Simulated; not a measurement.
**C29H12N4ORu: density, localisation and related maps**

| atom | x (Å) | y (Å) | z (Å) |
| --- | --- | --- | --- |
| C | 3.3826 | 5.1066 | -0.1098 |
| C | 2.7049 | 4.0845 | -0.0985 |
| C | 1.9159 | 2.8940 | -0.0871 |
| C | 2.6032 | 1.6558 | -0.0909 |
| C | 4.0406 | 1.5206 | -0.1267 |
| C | 4.3134 | 0.1765 | -0.1273 |
| C | 3.0424 | -0.5083 | -0.0917 |
| N | 2.0100 | 0.4088 | -0.0769 |
| C | 2.8920 | -1.9164 | -0.0883 |
| C | 4.0827 | -2.7053 | -0.1000 |
| C | 5.1052 | -3.3824 | -0.1111 |
| C | 1.6539 | -2.6037 | -0.0912 |
| C | 1.5187 | -4.0411 | -0.1259 |
| C | 0.1745 | -4.3140 | -0.1242 |
| C | -0.5103 | -3.0429 | -0.0889 |
| N | 0.4068 | -2.0106 | -0.0761 |
| C | -1.9184 | -2.8926 | -0.0847 |
| C | -2.7073 | -4.0832 | -0.0940 |
| C | -3.3846 | -5.1056 | -0.1030 |
| C | -2.6056 | -1.6544 | -0.0901 |
| C | -4.0430 | -1.5193 | -0.1270 |
| C | -4.3158 | -0.1751 | -0.1293 |
| C | -3.0447 | 0.5097 | -0.0934 |
| N | -2.0125 | -0.4074 | -0.0770 |
| C | -2.8945 | 1.9178 | -0.0905 |
| C | -4.0851 | 2.7067 | -0.1039 |
| C | -5.1074 | 3.3841 | -0.1169 |
| C | -1.6563 | 2.6051 | -0.0928 |
| C | -1.5211 | 4.0426 | -0.1281 |
| C | -0.1769 | 4.3153 | -0.1271 |
| C | 0.5078 | 3.0443 | -0.0912 |
| N | -0.4093 | 2.0120 | -0.0774 |
| H | 3.9799 | 6.0076 | -0.1183 |
| H | 4.7415 | 2.3611 | -0.1561 |
| H | 5.2865 | -0.3243 | -0.1575 |
| H | 6.0066 | -3.9790 | -0.1198 |
| H | 2.3592 | -4.7420 | -0.1563 |
| H | -0.3262 | -5.2871 | -0.1527 |
| H | -3.9814 | -6.0069 | -0.1099 |
| H | -4.7440 | -2.3597 | -0.1561 |
| H | -5.2888 | 0.3256 | -0.1606 |
| H | -6.0086 | 3.9810 | -0.1269 |
| H | -2.3615 | 4.7435 | -0.1583 |
| H | 0.3239 | 5.2884 | -0.1562 |
| Ru | -0.0012 | 0.0007 | 0.0978 |
| C | -0.0014 | 0.0010 | 1.8710 |
| O | -0.0015 | 0.0010 | 3.0432 |

Geometry: PBE-D4/def2-SVP; core potentials replace the inner electrons of Ru.

The calculation used RKS PBE0-D4/def2-SVP.

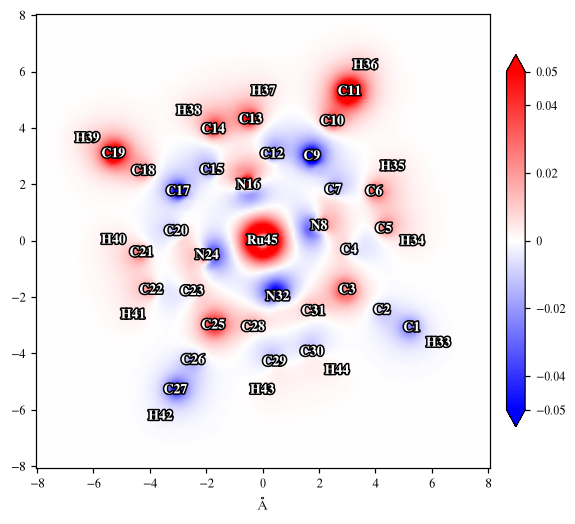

Figure 1. The HOMO on the plane of atoms C26, C25 and C28 (values in Å⁻³ᐟ²; the overall sign is arbitrary).

Q: Describe this orbital and give its energy.

A: No atom holds more than about 10 % of it (Hirshfeld); by element the shares are C 85 % and N 10 %. Its energy is −5.87 eV.

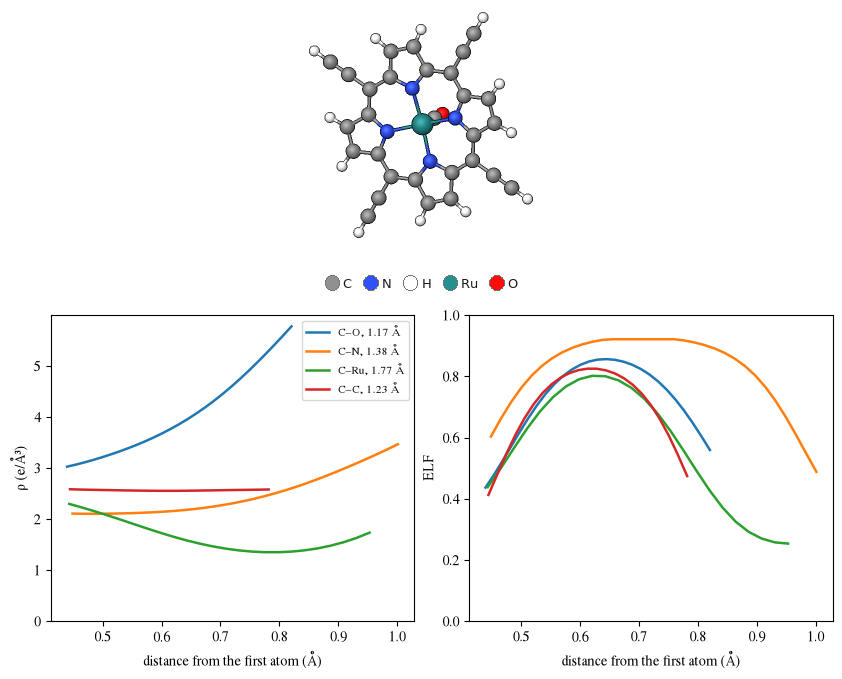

Figure 2. Electron density and electron localisation function along straight lines between neighbouring atoms. The curves leave out the atomic cores. The structure is drawn too.

Q: Compare the contacts.

A: C–O (1.17 Å): the density is about 3.6 e/Å³ at the midpoint; the ELF peaks at about 0.85 between the atoms; a multiple bond.
C–N (1.38 Å): ρ at the midpoint is about 2.2 e/Å³; the ELF peaks at about 0.90 between the atoms, as expected for localised, covalent bonding.
C–Ru (1.77 Å): ρ is about 1.5 e/Å³ halfway; the ELF peaks at about 0.80 in the valence shell of C, 0.6 Å from its nucleus, and is about 0.30 at the midpoint.
C–C (1.23 Å): ρ at the midpoint is about 2.6 e/Å³; the ELF peaks at about 0.85 between the atoms (a short, multiple covalent bond).

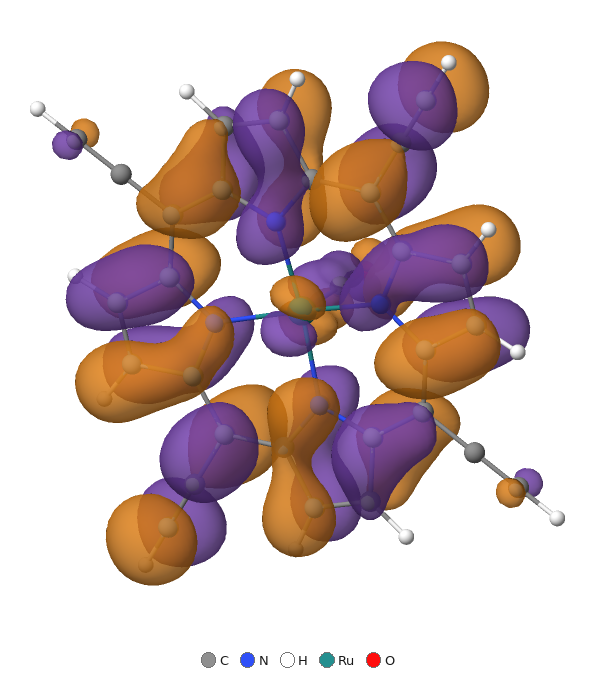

Figure 3. The LUMO at ±0.04 Å⁻³ᐟ² (orange and purple are the two phases), seen at a tilt.

Q: Describe this orbital and give its energy.

A: No atom holds more than about 10 % of it (Hirshfeld); by element the shares are C 85 % and N 10 %. It is one of a degenerate set, so its orientation is arbitrary. Its energy is −2.98 eV.

Timing: the PBE0-D4/def2-SVP single point behind this (47 atoms in its input) took 12 s of wall time on one NVIDIA H100 GPU, with 2 threads of AMD EPYC 7R13. The command was `dft run in.yaml --threads 2 --pin off --events-out ev --progress --plain --max-ram 32768MiB --backend cuda --devices 0, --max-vram 18GiB`. The host and GPU were shared with other jobs. The program was a development build.
